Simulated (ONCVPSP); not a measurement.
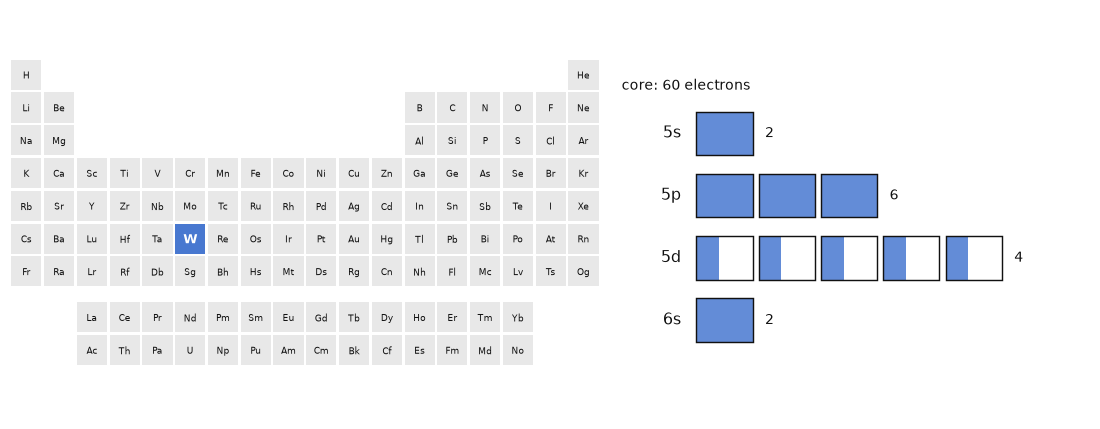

Fig. 1: Left, the place of tungsten in the periodic table; right, the valence shells of the reference configuration: a box for each of the 2l + 1 orbitals, shaded by the share of the shell that is filled, with the electron count at the right.

**Pseudopotential generation, with input and output: W**

Tungsten (W, Z = 74), core [Kr] 4d10 4f14, reference valence 5s2 5p6 5d4 6s2, valence charge 14. Computed at this level: ONCV potential, PBE, scalar-relativistic, made with ONCVPSP 4.0.1.

### Input file
```
# ATOM AND REFERENCE CONFIGURATION
# atsym  z   nc   nv     iexc    psfile
  W 74.00   10    4        4      upf
#
#   n    l    f
    1    0    2.00
    2    0    2.00
    2    1    6.00
    3    0    2.00
    3    1    6.00
    3    2   10.00
    4    0    2.00
    4    1    6.00
    4    2   10.00
    4    3   14.00
    5    0    2.00
    5    1    6.00
    5    2    4.00
    6    0    2.00
#
# PSEUDOPOTENTIAL AND OPTIMIZATION
# lmax
    2
#
#   l,   rc,      ep,       ncon, nbas, qcut
    0    1.55    0.00    4    9    5.90
    1    1.20    0.00    4    8    7.90
    2    2.65    0.00    4    9    4.70
#
# LOCAL POTENTIAL
# lloc, lpopt,  rc(5),   dvloc0
    4    5    1.20    0.00
#
# VANDERBILT-KLEINMAN-BYLANDER PROJECTORs
# l, nproj, debl
    0    2    3.30
    1    2    3.60
    2    1    3.30
#
# MODEL CORE CHARGE
# icmod, fcfact, rcfact
    1    0.20    0.00
#
# LOG DERIVATIVE ANALYSIS
# epsh1, epsh2, depsh
   -4.00    5.00    0.02
#
# OUTPUT GRID
# rlmax, drl
    6.00    0.01
#
# TEST CONFIGURATIONS
# ncnf
    4
# nvcnf
#   n    l    f
    4
    5    0    2.00
    5    1    6.00
    5    2    4.00
    6    0    1.00
#
    4
    5    0    2.00
    5    1    6.00
    5    2    4.00
    6    0    0.00
#
    4
    5    0    2.00
    5    1    6.00
    5    2    3.00
    6    0    0.00
#
    5
    5    0    2.00
    5    1    6.00
    5    2    4.00
    6    0    0.00
    6    1    2.00
#
```

Hardware: 1 CPU thread, shared host.

Launched with:
```bash
oncvpsp.x < W.dat > W.out
```

### Output (extracts)
```
ONCVPSP  (Optimized Norm-Conservinng Vanderbilt PSeudopotential)
scalar-relativistic version 4.0.1

#   n    l    f        energy (Ha)
    1    0    2.00    -2.5540165E+03
    2    0    2.00    -4.4081250E+02
    2    1    6.00    -3.8546869E+02
    3    0    2.00    -1.0152223E+02
    3    1    6.00    -8.5135760E+01
    3    2   10.00    -6.6302367E+01
    4    0    2.00    -2.0944040E+01
    4    1    6.00    -1.5570103E+01
    4    2   10.00    -8.7621447E+00
    4    3   14.00    -1.2203271E+00
    5    0    2.00    -2.9058909E+00
    5    1    6.00    -1.5876493E+00
    5    2    4.00    -1.6464925E-01
    6    0    2.00    -2.0995059E-01

Reference configufation results
  iterations    36
  all-electron total energy (Ha)   -1.61425134D+04

Begin loop to  construct optimized pseudo wave functions
and semi-local pseudopoentials for all angular momenta

Calculating optimized projector #   1

 for l=   0

    Fraction of norm inside rc  0.908267
    Optimizing pswf for qcut=   5.90 a_B^-1,  ecut=  17.38 Ha
    Residual kinetic energy error=  7.86D-04 Ha

    Energy error per electron        Cutoff
         Ha          eV             Ha
         0.01000     0.27211       12.49
         0.00100     0.02721       17.10
         0.00010     0.00272       86.21
         0.00001     0.00027      105.19

Calculating optimized projector #   2

 for l=   0

    Fraction of norm inside rc  0.046642
    Optimizing pswf for qcut=   5.90 a_B^-1,  ecut=  17.38 Ha
    Residual kinetic energy error=  3.71D-04 Ha

    Energy error per electron        Cutoff
         Ha          eV             Ha
         0.01000     0.27211        9.65
         0.00100     0.02721       15.54
         0.00010     0.00272       27.93
         0.00001     0.00027       80.85

   Wellstate for l =  1  n =  7
     eigenvalue =   2.0124
     asymptotic potential =   2.5124
     half-point radius =  3.2885

Calculating optimized projector #   1

 for l=   1

    Fraction of norm inside rc  0.497790
    Optimizing pswf for qcut=   7.90 a_B^-1,  ecut=  31.24 Ha
    Residual kinetic energy error=  8.83D-04 Ha

    Energy error per electron        Cutoff
         Ha          eV             Ha
         0.01000     0.27211       23.36
         0.00100     0.02721       31.01
         0.00010     0.00272      112.11
         0.00001     0.00027      142.05

Calculating optimized projector #   2

 for l=   1

    Fraction of norm inside rc  0.056918
    Optimizing pswf for qcut=   7.90 a_B^-1,  ecut=  31.24 Ha
    Residual kinetic energy error=  4.52D-04 Ha

    Energy error per electron        Cutoff
         Ha          eV             Ha
         0.01000     0.27211       20.19
         0.00100     0.02721       28.83
         0.00010     0.00272       66.47
         0.00001     0.00027      178.97

Calculating optimized projector #   1

 for l=   2

    Fraction of norm inside rc  0.781492
    Optimizing pswf for qcut=   4.70 a_B^-1,  ecut=  11.04 Ha
    Residual kinetic energy error=  1.08D-04 Ha

    Energy error per electron        Cutoff
         Ha          eV             Ha
         0.01000     0.27211        7.62
         0.00100     0.02721        9.37
         0.00010     0.00272       12.02
         0.00001     0.00027       40.17

Construct Vanderbilt / Kleinmman-Bylander projectors

B matrix Hermiticity error, ll=   0
   1   2    3.6442E-04

  Orthonormal projector coefficients  1.2732E+01  2.3746E+00

B matrix Hermiticity error, ll=   1
   1   2   -5.4313E-04

  Orthonormal projector coefficients  1.1718E+01  1.4863E+00

Model core correction analysis
  based on d2Exc/dn_idn_j

d2excae - all-electron derivatives

   -2.864962D-02   -2.496498D-02   -1.053439D-02   -1.553771D-03
   -2.496605D-02   -2.512135D-02   -1.420206D-02   -2.319794D-03
   -1.056486D-02   -1.432782D-02   -1.575666D-02   -6.609118D-03
   -1.619893D-03   -2.627006D-03   -7.585635D-03   -6.860854D-03

d2excps - pseudofunction derivatives with no core correction

   -5.228146D-02   -3.390472D-02   -1.096069D-02   -3.659094D-03
   -3.390674D-02   -3.284254D-02   -1.524898D-02   -2.851129D-03
   -1.099170D-02   -1.537674D-02   -1.778134D-02   -6.958937D-03
   -3.728240D-03   -3.163374D-03   -7.951808D-03   -7.120950D-03

rms 2nd derivative error    7.046126E-03

Polynomial model core charge

d2excps - pseudofunction derivatives with core correction

   -2.867619D-02   -2.421613D-02   -9.317436D-03   -1.745375D-03
   -2.421708D-02   -2.567457D-02   -1.375139D-02   -2.291079D-03
   -9.347814D-03   -1.387704D-02   -1.704225D-02   -6.773631D-03
   -1.811474D-03   -2.598210D-03   -7.750295D-03   -6.817721D-03

rms 2nd derivative error    6.413285E-04

Pseudoatom total energy  -68.098157

Diagnostic tests using Vanderbilt-Kleinman-Bylander pseudopotentials
  1 or more projectors used as specified by nproj input data

   l    rcore       rmatch      e in        delta e   norm test  slope test

   0   1.5558599   1.6030992  -2.9058909  -0.0000002   1.0002022   1.0002008
   0   1.5558599   1.6030992  -0.2099506   0.0000060   1.0000594   1.0000515

   1   1.2029770   1.2395020  -1.5876493  -0.0000209   1.0001613   1.0002172
   1   1.2029770   1.2395020   2.0123507   0.0000145   1.0006125   1.0006125

   2   2.6655618   2.7464940  -0.1646492  -0.0000008   0.9999989   1.0000019

 Testing for bound ghosts
   n   l    E NL Schr. Eq   E Basis Diag.   E Cutoff

   1   0       -2.905891       -2.905889    144.72
   2   0       -0.209945       -0.126276    144.72

   2   1       -1.587670       -1.585857    208.44

   3   2       -0.164650       -0.164334     48.54

 Testing for highly-localized positive-energy ghosts
       l    <radius>/rc     E Basis Diag.   E Cutoff

       0        0.581009        4.538498    144.72  WARNING - GHOST(+)

Test configuration 0

   n   l     f        eae           eps        diff
   1   0  2.0000-2554.01648257
   2   0  2.0000 -440.81249975
   2   1  6.0000 -385.46869021
   3   0  2.0000 -101.52222840
   3   1  6.0000  -85.13576036
   3   2 10.0000  -66.30236720
   4   0  2.0000  -20.94403960
   4   1  6.0000  -15.57010256
   4   2 10.0000   -8.76214472
   4   3 14.0000   -1.22032709
   5   0  2.0000   -2.90589091   -2.90589114   -2.20D-07
   5   1  6.0000   -1.58764932   -1.58767019   -2.09D-05
   5   2  4.0000   -0.16464925   -0.16465002   -7.68D-07
   6   0  2.0000   -0.20995059   -0.20994460    5.98D-06

    Total energies and differences
      AE_ref= -1.61425134D+04  AE_tst= -1.61425134D+04  dif=  0.00D+00
      PS_ref= -6.80981566D+01  PS_tst= -6.80981566D+01  dif= -1.85D-13
      PSP excitation error=  1.85D-13

Test configuration 1

   n   l     f        eae           eps        diff
   1   0  2.0000-2554.29339267
   2   0  2.0000 -441.08744223
   2   1  6.0000 -385.74369191
   3   0  2.0000 -101.79738334
   3   1  6.0000  -85.41091876
   3   2 10.0000  -66.57739252
   4   0  2.0000  -21.21929772
   4   1  6.0000  -15.84531711
   4   2 10.0000   -9.03722917
   4   3 14.0000   -1.49534176
   5   0  2.0000   -3.18114191   -3.18398420   -2.84D-03
   5   1  6.0000   -1.86379527   -1.86509875   -1.30D-03
   5   2  4.0000   -0.43098130   -0.43150351   -5.22D-04
   6   0  1.0000   -0.44766545   -0.44780619   -1.41D-04

    Total energies and differences
      AE_ref= -1.61425134D+04  AE_tst= -1.61421869D+04  dif=  3.26D-01
      PS_ref= -6.80981566D+01  PS_tst= -6.77715461D+01  dif=  3.27D-01
      PSP excitation error= -1.48D-04

Test configuration 2

   n   l     f        eae           eps        diff
   1   0  2.0000-2554.61257383
   2   0  2.0000 -441.40399517
   2   1  6.0000 -386.06033646
   3   0  2.0000 -102.11383988
   3   1  6.0000  -85.72738216
   3   2 10.0000  -66.89373317
   4   0  2.0000  -21.53583630
   4   1  6.0000  -16.16181158
   4   2 10.0000   -9.35356450
   4   3 14.0000   -1.81143461
   5   0  2.0000   -3.49679521   -3.50452826   -7.73D-03
   5   1  6.0000   -2.17922323   -2.18316721   -3.94D-03
   5   2  4.0000   -0.73062511   -0.73230509   -1.68D-03

    Total energies and differences
      AE_ref= -1.61425134D+04  AE_tst= -1.61416107D+04  dif=  9.03D-01
      PS_ref= -6.80981566D+01  PS_tst= -6.71946206D+01  dif=  9.04D-01
      PSP excitation error= -8.50D-04

Test configuration 3

   n   l     f        eae           eps        diff
   1   0  2.0000-2555.09139038
   2   0  2.0000 -441.88462466
   2   1  6.0000 -386.54100199
   3   0  2.0000 -102.59157382
   3   1  6.0000  -86.20512918
   3   2 10.0000  -67.37199265
   4   0  2.0000  -22.01305344
   4   1  6.0000  -16.63916079
   4   2 10.0000   -9.83111873
   4   3 14.0000   -2.28795387
   5   0  2.0000   -3.96754052   -3.97573040   -8.19D-03
   5   1  6.0000   -2.63955155   -2.64445696   -4.91D-03
   5   2  3.0000   -1.14320517   -1.14308919    1.16D-04

    Total energies and differences
      AE_ref= -1.61425134D+04  AE_tst= -1.61406779D+04  dif=  1.84D+00
      PS_ref= -6.80981566D+01  PS_tst= -6.62606246D+01  dif=  1.84D+00
      PSP excitation error= -2.07D-03

Test configuration 4

   n   l     f        eae           eps        diff
   1   0  2.0000-2554.12999045
   2   0  2.0000 -440.92412088
   2   1  6.0000 -385.58027173
   3   0  2.0000 -101.63435838
   3   1  6.0000  -85.24788010
   3   2 10.0000  -66.41435067
   4   0  2.0000  -21.05643923
   4   1  6.0000  -15.68244262
   4   2 10.0000   -8.87432693
   4   3 14.0000   -1.33243451
   5   0  2.0000   -3.01844930   -3.02307474   -4.63D-03
   5   1  6.0000   -1.70025540   -1.70229261   -2.04D-03
   5   2  4.0000   -0.26252537   -0.26299732   -4.72D-04
   6   1  2.0000   -0.10078846   -0.10079410   -5.64D-06

    Total energies and differences
      AE_ref= -1.61425134D+04  AE_tst= -1.61421731D+04  dif=  3.40D-01
      PS_ref= -6.80981566D+01  PS_tst= -6.77574965D+01  dif=  3.41D-01
      PSP excitation error= -3.66D-04
```

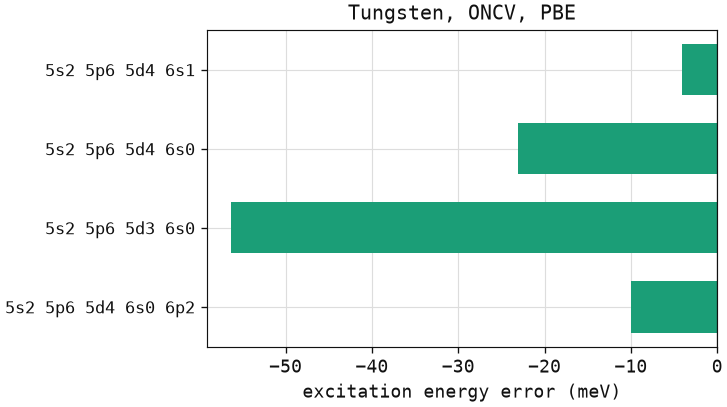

Fig. 2: Errors, all-electron minus pseudo, of the energies of valence configurations relative to the unpolarised reference 5s2 5p6 5d4 6s2.

- Worst configuration: 5s2 5p6 5d3 6s0 (charge +3): the error is -56 meV on an all-electron energy of +49.95 eV relative to the reference, or 0.11 %.
- Errors in meV: 5s2 5p6 5d4 6s1: -4.0; 5s2 5p6 5d4 6s0: -23; 5s2 5p6 5d3 6s0: -56; 5s2 5p6 5d4 6s0 6p2: -10.0.

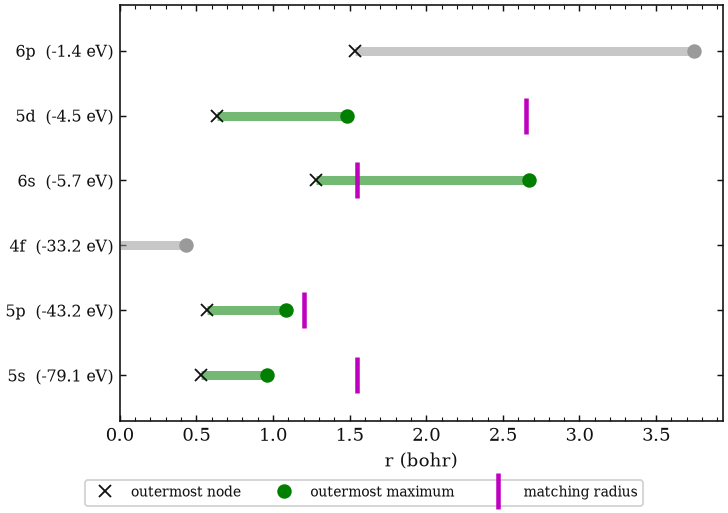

Fig. 3: Outer shells of the all-electron reference atom: each bar runs from the outermost node (or the nucleus) to the outermost maximum of u(r); the tick is the radius chosen for the pseudo-wave. Shells without a tick have no pseudo-wave of their own. Levels, nodes and maxima are from ld1.x, scalar-relativistic.

- Radii against the shells: 5s: 1.55 bohr, outside the maximum; 5p: 1.20 bohr, outside the maximum; 6s: 1.55 bohr, between node and maximum; 5d: 2.65 bohr, outside the maximum.

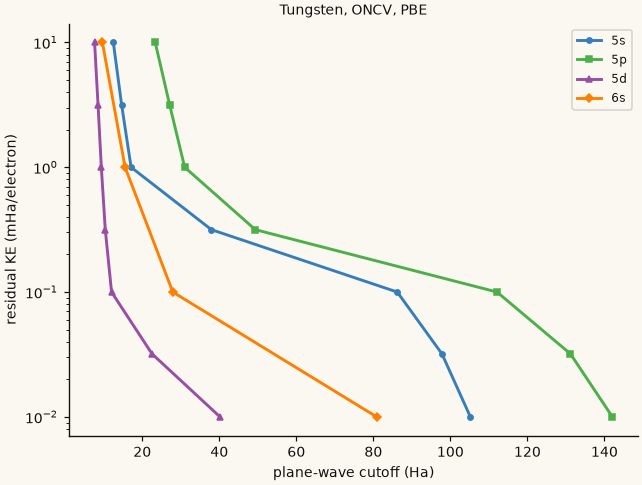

Fig. 4: Residual kinetic energy of the pseudo-waves (the first of each channel, and further valence shells) beyond the plane-wave cutoff, as the generator prints it.

- Hardest wave at 1 mHa per electron: 5p, with rc = 1.20 bohr and qcut = 7.9 1/bohr. The optimisation minimises, but can't always remove, the kinetic energy above qcut²/2 = 31.2 Ha, and a larger rc would as a rule soften the wave at some cost in transferability.
- Cutoffs for the occupied states: 31 Ha for 1 mHa and 112 Ha for 0.1 mHa per electron. The first is set by 5p.
- Cutoffs for 1 mHa per electron: 5p: 31 Ha; 5s: 17 Ha; 6s: 16 Ha; 5d: 9.4 Ha.

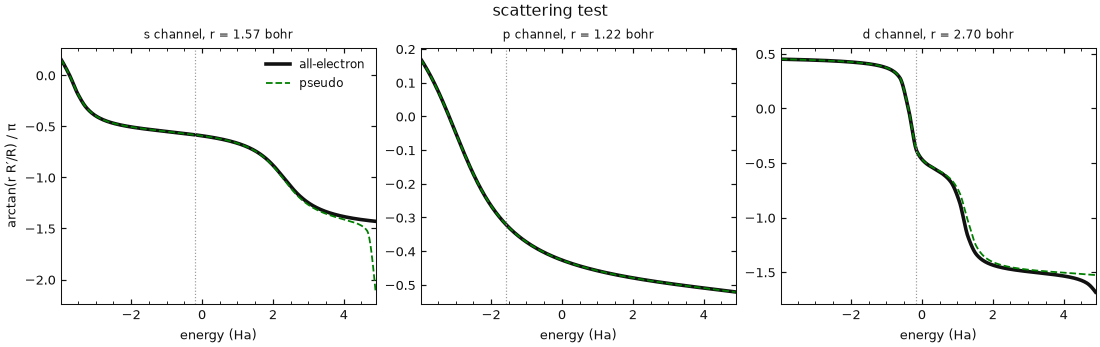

Fig. 5: Unwrapped phase arctan(r R′/R) in units of π against energy, all-electron (solid) and pseudo (dashed); the pseudo phase is matched to the all-electron one at the reference energy. Here R(r) is the radial function. The dotted line marks the reference energy of the channel. Not drawn: f: not judged.

- Poles, where the radial function vanishes at the test radius: s: all-electron at -2.1 Ha, pseudo at -2.1 and 4.6 Ha; p: all-electron at 3.3 Ha, pseudo at 3.3 Ha; d: all-electron at 0.1 and 3.1 Ha, pseudo at 0.1 and 3.8 Ha.
- Ghost states: Going away from the reference energies, the phases part by more than π/2 in: s at about 4.9 Ha (above its reference energy, pseudo phase lower). Such a step is either a state that only one of the two atoms has or an ordinary level shifted in energy. The separate test gives: no bound ghost flagged; GHOST(+) flagged for s at 123.5 eV.
- Range over which the phases agree within 0.05 rad: s: up to about 2.4 Ha; p: over the whole range drawn; d: up to about 0.7 Ha.

### Key numbers

- outcome: generated
- cutoffs needed: 31 Ha and 112 Ha (the cutoffs at which the residual kinetic energy of the hardest occupied pseudo-wave falls to 1 and 0.1 mHa per electron)
- ghost test: no bound ghost flagged; GHOST(+) flagged for s at 123.5 eV
- largest excitation error: -56 meV (all-electron minus pseudo) for 5s2 5p6 5d3 6s0, out of 4 test configurations
- rms error of d²Exc/dni dnj: 7.05 mHa without and 0.64 mHa with the model core
- range over which the phases arctan(r R′/R) at the test radius agree within 0.05 rad (a looser test near the poles than one of phase shifts): s: up to about 2.4 Ha; p: over the whole range computed; d: up to about 0.7 Ha; f: not judged, local potential alone
- wall time: 3.9 s
